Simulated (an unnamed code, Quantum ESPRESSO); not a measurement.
# The work function of Mg(0001), 6 layers, level by level, part 2 of 5

Wanted: work functions and the surface dipole of Mg(0001), 6 layers at several levels, with their cost.

Quantum ESPRESSO 7.5; plane-wave DFT, PBE, GBRV ultrasoft pseudopotentials; geometry and cross-check by the unnamed code with PAW datasets.

So far. Step 2 (Relaxation with the unnamed code):  Held were the atoms numbered 3 and 4; the forces quoted are those on the free ones.

### Step 3. Ground state

One self-consistent run gives the Fermi level and the density from which pp.x builds the potential.

Level of this step: plane-wave DFT, PBE, GBRV ultrasoft pseudopotentials (Quantum ESPRESSO 7.5).

Input file scf.in:

```
&control
  prefix = 'scf'
  outdir = './out'
  pseudo_dir = './pseudo'
  calculation = 'scf'
  tprnfor = .true.
/
&system
  ibrav = 0
  nat = 6
  ntyp = 1
  ecutwfc = 40
  ecutrho = 200
  occupations = 'smearing'
  smearing = 'mv'
  degauss = 0.02
/
&electrons
  conv_thr = 1e-07
  mixing_beta = 0.4
  electron_maxstep = 120
  mixing_mode = 'local-TF'
/
ATOMIC_SPECIES
  Mg  24.3050  mg_pbe_v1.4.uspp.F.UPF
CELL_PARAMETERS angstrom
  3.20999999997226 0.00000000000000 0.00000000000000
  1.60499999998613 2.77994154612402 0.00000000000000
  0.00000000000000 0.00000000000000 29.03260000000000
ATOMIC_POSITIONS crystal
  Mg  0.666666666667 0.666666666667 0.275960190193
  Mg  -0.000000000000 0.000000000000 0.366171766979
  Mg  0.666666666667 0.666666666667 0.455110462000
  Mg  0.000000000000 0.000000000000 0.544889538000
  Mg  0.666666666667 0.666666666667 0.633828224912
  Mg  -0.000000000000 0.000000000000 0.724039795816
K_POINTS automatic
  12 12 1 0 0 0
```

Run with:

```bash
OMP_NUM_THREADS=1 mpirun -n 4 pw.x -nk 4 -in scf.in > scf.out
```

Output:

```text
Program PWSCF v.7.5 starts
[citation notice left out]

     Parallel version (MPI & OpenMP), running on       4 processor cores
     Number of MPI processes:                 4
     Threads/MPI process:                     1

     MPI processes distributed on     1 nodes
[...]
Current dimensions of program PWSCF are:
     Max number of different atomic species (ntypx) = 10
     Max number of k-points (npk) =  40000
     Max angular momentum in pseudopotentials (lmaxx) =  4
     Message from routine setup:
     using ibrav=0 with symmetry is DISCOURAGED, use correct ibrav instead

     K-points division:     npool     =       4
     Subspace diagonalization in iterative solution of the eigenvalue problem:
     a serial algorithm will be used

     G-vector sticks info
     --------------------
     sticks:   dense  smooth     PW     G-vecs:    dense   smooth      PW
     Sum         511     409    121                83665    59621   10529

     Using Slab Decomposition

     bravais-lattice index     =            0
     lattice parameter (alat)  =       6.0660  a.u.
     unit-cell volume          =    1748.3293 (a.u.)^3
     number of atoms/cell      =            6
     number of atomic types    =            1
     number of electrons       =        60.00
     number of Kohn-Sham states=           36
     kinetic-energy cutoff     =      40.0000  Ry
     charge density cutoff     =     200.0000  Ry
     scf convergence threshold =      1.0E-07
     mixing beta               =       0.4000
     number of iterations used =            8  local-TF  mixing
     Exchange-correlation=  SLA  PW   PBX  PBC
                           (   1   4   3   4   0   0   0)

     celldm(1)=   6.066021  celldm(2)=   0.000000  celldm(3)=   0.000000
     celldm(4)=   0.000000  celldm(5)=   0.000000  celldm(6)=   0.000000

     crystal axes: (cart. coord. in units of alat)
               a(1) = (   1.000000   0.000000   0.000000 )
               a(2) = (   0.500000   0.866025   0.000000 )
               a(3) = (   0.000000   0.000000   9.044424 )

     reciprocal axes: (cart. coord. in units 2 pi/alat)
               b(1) = (  1.000000 -0.577350  0.000000 )
               b(2) = (  0.000000  1.154701  0.000000 )
               b(3) = (  0.000000  0.000000  0.110565 )

     PseudoPot. # 1 for Mg read from file:
     ./pseudo/mg_pbe_v1.4.uspp.F.UPF
     Pseudo is Ultrasoft, Zval = 10.0
     Generated by new atomic code, or converted to UPF format
     Using radial grid of  821 points,  7 beta functions with:
                l(1) =   0
                l(2) =   0
                l(3) =   0
                l(4) =   1
                l(5) =   1
                l(6) =   2
                l(7) =   2
     Q(r) pseudized with  8 coefficients,  rinner =    1.200   1.200   1.200
                                                       1.200   1.200

     atomic species   valence    mass     pseudopotential
     Mg               10.00    24.30500     Mg( 1.00)

     12 Sym. Ops., with inversion, found ( 6 have fractional translation)

   Cartesian axes

     site n.     atom                  positions (alat units)
         1        Mg     tau(   1) = (   1.0000000   0.5773503   2.4959009  )
         2        Mg     tau(   2) = (   0.0000000   0.0000000   3.3118126  )
         3        Mg     tau(   3) = (   1.0000000   0.5773503   4.1162118  )
         4        Mg     tau(   4) = (   0.0000000   0.0000000   4.9282118  )
         5        Mg     tau(   5) = (   1.0000000   0.5773503   5.7326110  )
         6        Mg     tau(   6) = (   0.0000000   0.0000000   6.5485227  )

     number of k points=    19  Marzari-Vanderbilt smearing, width (Ry)=  0.0200
                       cart. coord. in units 2pi/alat
        k(    1) = (   0.0000000   0.0000000   0.0000000), wk =   0.0138889
        k(    2) = (   0.0000000   0.0962250   0.0000000), wk =   0.0833333
        k(    3) = (   0.0000000   0.1924501   0.0000000), wk =   0.0833333
        k(    4) = (   0.0000000   0.2886751   0.0000000), wk =   0.0833333
        k(    5) = (   0.0000000   0.3849002   0.0000000), wk =   0.0833333
        k(    6) = (   0.0000000   0.4811252   0.0000000), wk =   0.0833333
        k(    7) = (   0.0000000  -0.5773503   0.0000000), wk =   0.0416667
        k(    8) = (   0.0833333   0.1443376   0.0000000), wk =   0.0833333
        k(    9) = (   0.0833333   0.2405626   0.0000000), wk =   0.1666667
        k(   10) = (   0.0833333   0.3367877   0.0000000), wk =   0.1666667
[...]
k(   19) = (   0.3333333  -0.5773503   0.0000000), wk =   0.0277778

     Dense  grid:    83665 G-vectors     FFT dimensions: (  27,  27, 250)

     Smooth grid:    59621 G-vectors     FFT dimensions: (  27,  27, 225)

     Initial potential from superposition of free atoms

     starting charge      58.1986, renormalised to      60.0000

     negative rho (up, down):  7.386E-04 0.000E+00
     Starting wfcs are   30 randomized atomic wfcs +    6 random wfcs

     Self-consistent Calculation

     iteration #  1     ecut=    40.00 Ry     beta= 0.40
     Davidson diagonalization with overlap
     ethr =  1.00E-02,  avg # of iterations =  8.2

     negative rho (up, down):  1.119E-03 0.000E+00

     total energy              =    -752.14152698 Ry
     estimated scf accuracy    <       0.90786578 Ry

     iteration #  2     ecut=    40.00 Ry     beta= 0.40
[...]
negative rho (up, down):  4.714E-03 0.000E+00

[...]
total energy              =    -751.84485033 Ry
     estimated scf accuracy    <       0.46343542 Ry

     iteration #  3     ecut=    40.00 Ry     beta= 0.40
[...]
negative rho (up, down):  1.273E-02 0.000E+00

[...]
total energy              =    -751.89555237 Ry
     estimated scf accuracy    <       0.04420873 Ry

     iteration #  4     ecut=    40.00 Ry     beta= 0.40
[...]
negative rho (up, down):  1.504E-02 0.000E+00

[...]
total energy              =    -751.89650063 Ry
     estimated scf accuracy    <       0.00498646 Ry

     iteration #  5     ecut=    40.00 Ry     beta= 0.40
[...]
negative rho (up, down):  1.260E-02 0.000E+00

[...]
total energy              =    -751.89643253 Ry
     estimated scf accuracy    <       0.00167337 Ry

     iteration #  6     ecut=    40.00 Ry     beta= 0.40
[...]
negative rho (up, down):  9.980E-03 0.000E+00

[...]
total energy              =    -751.89637013 Ry
     estimated scf accuracy    <       0.00046427 Ry

     iteration #  7     ecut=    40.00 Ry     beta= 0.40
[...]
negative rho (up, down):  4.564E-03 0.000E+00

[...]
total energy              =    -751.89615203 Ry
     estimated scf accuracy    <       0.00023573 Ry

     iteration #  8     ecut=    40.00 Ry     beta= 0.40
[...]
negative rho (up, down):  1.490E-03 0.000E+00

[...]
total energy              =    -751.89614918 Ry
     estimated scf accuracy    <       0.00004568 Ry

     iteration #  9     ecut=    40.00 Ry     beta= 0.40
[...]
negative rho (up, down):  1.898E-04 0.000E+00

[...]
total energy              =    -751.89611208 Ry
     estimated scf accuracy    <       0.00003091 Ry

     iteration # 10     ecut=    40.00 Ry     beta= 0.40
[...]
negative rho (up, down):  5.142E-05 0.000E+00

[...]
total energy              =    -751.89611741 Ry
     estimated scf accuracy    <       0.00000434 Ry

     iteration # 11     ecut=    40.00 Ry     beta= 0.40
[...]
negative rho (up, down):  4.696E-05 0.000E+00

[...]
total energy              =    -751.89611792 Ry
     estimated scf accuracy    <       0.00000022 Ry

     iteration # 12     ecut=    40.00 Ry     beta= 0.40
[...]
negative rho (up, down):  4.899E-05 0.000E+00

[...]
End of self-consistent calculation

          k = 0.0000 0.0000 0.0000 (  7359 PWs)   bands (ev):

   -75.0278 -75.0278 -74.7998 -74.7998 -74.7930 -74.7916 -41.8195 -41.8195
   -41.7726 -41.7726 -41.7725 -41.7725 -41.5807 -41.5772 -41.5640 -41.5562
   -41.5562 -41.5561 -41.5561 -41.5522 -41.5514 -41.5514 -41.5492 -41.5492
    -5.5395  -5.1509  -4.4995  -3.6406  -2.5203  -1.1773   0.0275   1.7178
     3.1729   4.2884   4.6734   5.7750

          k = 0.0000 0.0962 0.0000 (  7437 PWs)   bands (ev):

   -75.0277 -75.0277 -74.7997 -74.7997 -74.7929 -74.7916 -41.8193 -41.8193
   -41.7740 -41.7740 -41.7729 -41.7729 -41.5802 -41.5769 -41.5643 -41.5578
   -41.5573 -41.5566 -41.5565 -41.5534 -41.5518 -41.5516 -41.5505 -41.5495
    -5.4038  -5.0157  -4.3650  -3.5071  -2.3878  -1.0454   0.1531   1.8447
     3.2994   4.4172   4.8056   5.9031

          k = 0.0000 0.1925 0.0000 (  7441 PWs)   bands (ev):

   -75.0274 -75.0274 -74.7994 -74.7993 -74.7925 -74.7913 -41.8188 -41.8188
   -41.7781 -41.7781 -41.7739 -41.7739 -41.5788 -41.5764 -41.5656 -41.5621
   -41.5604 -41.5577 -41.5576 -41.5571 -41.5540 -41.5528 -41.5520 -41.5503
    -4.9979  -4.6112  -3.9629  -3.1079  -1.9920  -0.6517   0.5300   2.2214
     3.6724   4.7980   5.1995   6.2766

          k = 0.0000 0.2887 0.0000 (  7439 PWs)   bands (ev):

   -75.0270 -75.0270 -74.7989 -74.7989 -74.7920 -74.7910 -41.8181 -41.8181
   -41.7836 -41.7836 -41.7753 -41.7753 -41.5770 -41.5760 -41.5694 -41.5678
   -41.5639 -41.5618 -41.5593 -41.5590 -41.5576 -41.5543 -41.5528 -41.5515
    -4.3256  -3.9414  -3.2968  -2.4469  -1.3374  -0.0040   1.1581   2.8201
     4.2181   5.0988   5.3458   5.4495

          k = 0.0000 0.3849 0.0000 (  7476 PWs)   bands (ev):

   -75.0265 -75.0265 -74.7985 -74.7984 -74.7915 -74.7907 -41.8174 -41.8174
   -41.7891 -41.7891 -41.7767 -41.7767 -41.5765 -41.5758 -41.5741 -41.5733
   -41.5676 -41.5657 -41.5608 -41.5605 -41.5589 -41.5557 -41.5539 -41.5527
    -3.3930  -3.0121  -2.3731  -1.5314  -0.4353   0.8637   2.0330   2.7824
     3.1838   3.8018   3.9318   4.6084

          k = 0.0000 0.4811 0.0000 (  7490 PWs)   bands (ev):

   -75.0262 -75.0262 -74.7981 -74.7981 -74.7911 -74.7905 -41.8169 -41.8169
   -41.7931 -41.7931 -41.7777 -41.7777 -41.5787 -41.5778 -41.5775 -41.5752
   -41.5693 -41.5676 -41.5619 -41.5616 -41.5591 -41.5567 -41.5550 -41.5536
    -2.2088  -1.8330  -1.2036  -0.3826   0.6050   0.8055   1.4329   1.9382
     2.2081   2.7572   3.1647   3.8353

[...]
the Fermi energy is     1.1897 ev

!    total energy              =    -751.89611780 Ry
     estimated scf accuracy    <          6.9E-09 Ry
     smearing contrib. (-TS)   =      -0.00126318 Ry
     internal energy E=F+TS    =    -751.89485462 Ry

     The total energy is F=E-TS. E is the sum of the following terms:
     one-electron contribution =   -3483.99617104 Ry
     hartree contribution      =    1719.00734649 Ry
     xc contribution           =    -101.15504660 Ry
     ewald contribution        =    1114.24901652 Ry

     convergence has been achieved in  12 iterations

     Forces acting on atoms (cartesian axes, Ry/au):

     atom    1 type  1   force =     0.00000000    0.00000000   -0.00047400
     atom    2 type  1   force =     0.00000000   -0.00000000    0.00075894
     atom    3 type  1   force =     0.00000000   -0.00000000    0.00218813
     atom    4 type  1   force =     0.00000000    0.00000000   -0.00218813
     atom    5 type  1   force =     0.00000000    0.00000000   -0.00075894
     atom    6 type  1   force =     0.00000000    0.00000000    0.00047400

     Total force =     0.003343     Total SCF correction =     0.000260

[...]
=------------------------------------------------------------------------------=
   JOB DONE.
=------------------------------------------------------------------------------=
```

Numbers from this step:

* free energy: -10230.0678 eV
* Fermi energy: 1.190 eV

The run needed 12 iterations to bring the estimated error under 1e-07 Ry; the largest force on any atom, held or free, is 0.06 eV/Å.

### Step 4. Electrostatic potential

The vacuum level is read from the electrostatic potential (plot_num = 11), averaged over planes.

Input file pot.in:

```
&inputpp
  prefix = 'scf'
  outdir = './out'
  filplot = 'pot.dat'
  plot_num = 11
/
```

Run with:

```bash
OMP_NUM_THREADS=1 mpirun -n 4 pp.x -in pot.in > pot.out
```

Output:

```text
[banner, memory and clock lines left out]
Program POST-PROC v.7.5 starts

          URL

     ./out/scf.save/

     IMPORTANT: XC functional enforced from input :
     Exchange-correlation= PBE
                           (   1   4   3   4   0   0   0)
     Any further DFT definition will be discarded
     Please, verify this is what you really want

     negative rho (up, down):  4.899E-05 0.000E+00

     Calling punch_plot, plot_num =  11
     Writing data to file  pot.dat
     Message from routine chdens:
     namelist plot not found or invalid, exiting
```

This step gave:

- work function of the upper face: 3.712 eV
- slope of the potential above: 7.98e-4 eV/Å
- upper vacuum line continued to the top atoms, over the Fermi level: 3.708 eV
- work function of the lower face: 3.712 eV
- slope of the potential below: -4.73e-4 eV/Å
- lower vacuum line continued to the bottom atoms, over the Fermi level: 3.709 eV

The potential energy, planar mean oscillates, so the rows of the table below give means over windows of 2.61 Å about each position, cut where the curve ends. Its maxima inside the range that stand out by 2 % of the span (Å: eV): 9.3: 0.993, 12.0: 0.927, 14.5: 1.04, 17.1: 0.927, 19.7: 0.993. Its minima: 8.0: -10.9, 10.7: -10.8, 13.2: -10.9, 15.8: -10.9, 18.3: -10.8, 21.0: -10.9.

Electrostatic potential energy of an electron; zero at the Fermi level. Table of potential energy, planar mean by z; means over each step:

```
z (Å)  potential energy, planar mean (eV)
 1.30                                3.71
 3.92                                3.70
 6.53                               0.644
 9.14                               -3.72
11.75                               -3.88
14.36                               -3.75
16.97                               -3.88
19.58                               -3.72
22.19                               -1.09
24.80                                3.69
27.41                                3.71
```

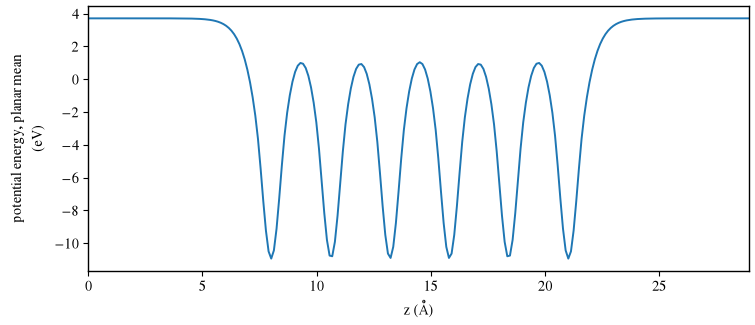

Potential energy, planar mean, plotted against z.

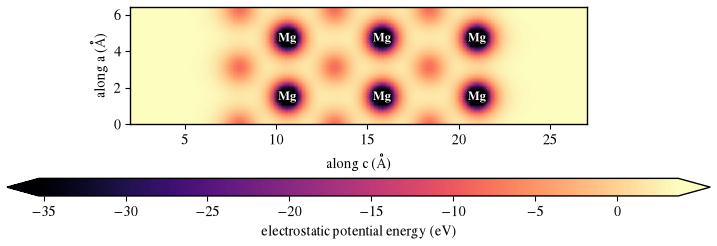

Electrostatic potential energy in the ca plane at fractional y = 0.000, with atoms of Mg within 0.2 Å of it. With pseudopotentials it is smooth inside the atoms' cores, unlike the true potential. The map starts off the cell's origin, so that atoms lie inside it. The far vacuum is left out of the map.

The vacuum is flat to 0.8 meV/Å, so its level is well defined. Inside the slab the curve depends on the local part of the pseudopotentials; only the vacuum level has a meaning of its own.

### Step 5. Planar and running averages

A running mean over one period damps the atomic wiggles and leaves the mean of this pseudopotential's potential.

Input file avg.in:

```
1
pot.dat
1.0
446
3
4.9256089384
```

Run with:

```bash
OMP_NUM_THREADS=1 average.x < avg.in > avg.out
```

Output:

```text
[banner, memory and clock lines left out]
Program AVERAGE v.7.5 starts

          URL

     Reading header from file  pot.dat
     Reading data from file  pot.dat
     Output written to file avg.dat

[...]
```

Numbers from this step:

* average.x's running mean inside the slab, on the run's own zero: -2.590 eV
* mean potential by an exact Fourier window inside the slab, on the run's own zero: -2.590 eV

The potential energy (planar mean) oscillates, so the rows of the table below give means over windows of 2.6 Å about each position, cut where the curve ends. Its maxima inside the range that stand out by 2 % of the span (Å: eV): 9.3: 0.999, 11.9: 0.939, 14.5: 1.04, 17.1: 0.939, 19.7: 0.999. Its minima: 8.0: -10.9, 10.6: -10.9, 13.2: -10.9, 15.8: -10.9, 18.4: -10.9, 21.0: -10.9.

Electrostatic potential energy of an electron; zero at the Fermi level; window 2.6065 Å. Table of potential energy by z; means over each step:

```
z (Å)  planar mean (eV)  running mean (eV)
 1.30              3.71               3.71
 3.90              3.70               3.67
 6.50             0.793              0.285
 9.10             -3.71              -3.74
11.70             -3.84              -3.81
14.30             -3.73              -3.75
16.90             -3.85              -3.81
19.50             -3.70              -3.75
22.10             -1.52             -0.897
24.70              3.68               3.62
27.30              3.71               3.71
```

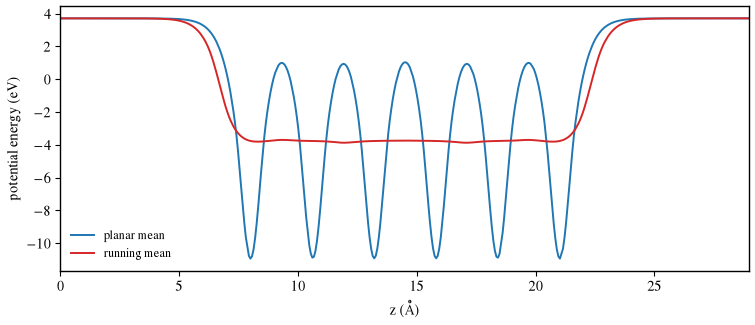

Potential energy, plotted against z.

Where the running mean is not flat inside, average.x's window, rounded to the grid, doesn't match the spacings there.

### Step 6. Density by pp.x

plot_num = 0 writes the valence density.

Input file rho.in:

```
&inputpp
  prefix = 'scf'
  outdir = './out'
  filplot = 'rho.dat'
  plot_num = 0
/
```

Run with:

```bash
OMP_NUM_THREADS=1 mpirun -n 4 pp.x -in rho.in > rho.out
```

Output:

```text
[banner, memory and clock lines left out]
Program POST-PROC v.7.5 starts

          URL

     ./out/scf.save/

     IMPORTANT: XC functional enforced from input :
     Exchange-correlation= PBE
                           (   1   4   3   4   0   0   0)
     Any further DFT definition will be discarded
     Please, verify this is what you really want

     negative rho (up, down):  4.899E-05 0.000E+00

     Calling punch_plot, plot_num =   0
     Writing data to file  rho.dat
     Message from routine chdens:
     namelist plot not found or invalid, exiting
```

This step gave:

- electrons by integration: 60.00 e

The valence density, planar mean oscillates, so the rows of the table below give means over windows of 2.55 Å about each position, cut where the curve ends. Its maxima inside the range that stand out by 2 % of the span (Å: e/Å³): 8.0: 1.70, 10.7: 1.65, 13.2: 1.69, 15.8: 1.69, 18.3: 1.65, 21.0: 1.70. Its minima: 9.3: 0.0873, 11.8: 0.0914, 14.5: 0.0903, 17.2: 0.0914, 19.7: 0.0873.

Mean over planes. Table of valence density, planar mean by z; means over each step:

```
z (Å)  valence density, planar mean (e/Å³)
 1.27                                    0
 3.82                               2.7e-4
 6.38                               0.0541
 8.92                                0.429
11.47                                0.436
14.03                                0.434
16.57                                0.437
19.12                                0.435
21.67                                0.410
24.22                              0.00239
26.77                               7.4e-6
```

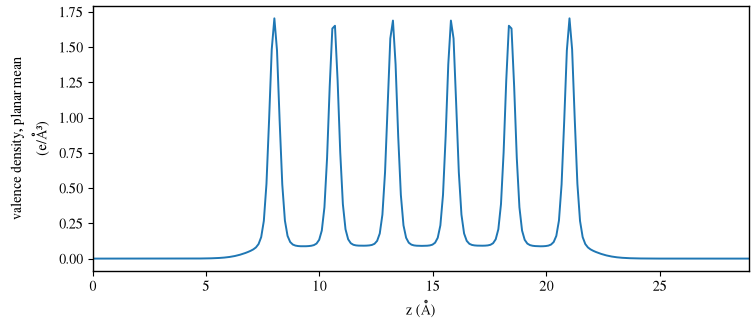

Valence density, planar mean against z.

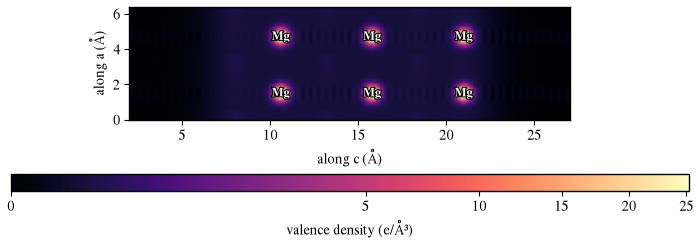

Valence density in the ca plane at fractional y = 0.000, with atoms of Mg within 0.2 Å of it. It is the smooth field of the valence electrons, not physical close to the nuclei. The map starts off the cell's origin, so that atoms lie inside it. The colour scale is stretched toward low values. The far vacuum is left out of the map.

The density integrates to 60.000 electrons, as the 60 of the input ask.

(Continued in part 3 of 5.)

[Logs are printed without paths, hosts, clocks, repeated set-up lines and the standing remarks that a program may print on its own settings, such as how far it seeks lower states.]

[Hosts, paths, dates, database ids (printed as entryN), source tags and the programs' standing remarks are cut or masked in the printed files.]

[Maps of the electrostatic potential energy from the unnamed code leave out the sawtooth potential of an applied field or a dipole correction, so their vacuum need not be flat; planar profiles and work functions include it.]
